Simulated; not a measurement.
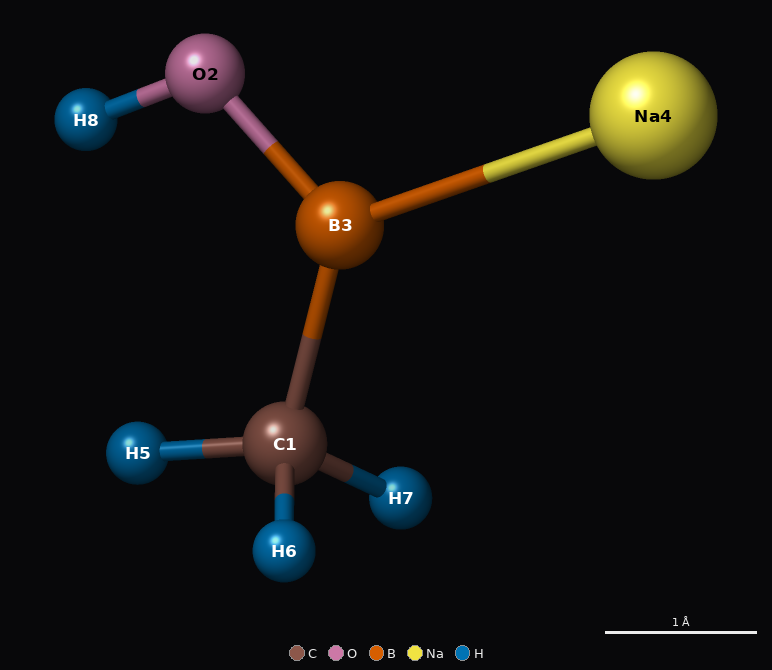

Orthographic view with a scale bar. The geometry was computed by an optimisation with PBE0-D4/def2-TZVP. No frequency run is at hand to confirm it as a minimum.

Give an XYZ file in the frame of the picture: x to the right, y up, z towards the viewer, origin at the mean of the atomic positions.

```xyz
8
CH4BNaO
C   -0.09  -0.89  -0.25
O   -0.62   1.57   0.04
B    0.27   0.56   0.27
Na   2.35   1.29   1.50
H   -1.07  -0.95  -0.76
H   -0.10  -1.60   0.58
H    0.68  -1.25  -0.94
H   -1.41   1.26  -0.44
```

Run time: the PBE0-D4/def2-TZVP run behind this (8 atoms in its input) took 24 s on 2 threads of Arm Neoverse V1. The host was shared with other jobs. The program was a development build.
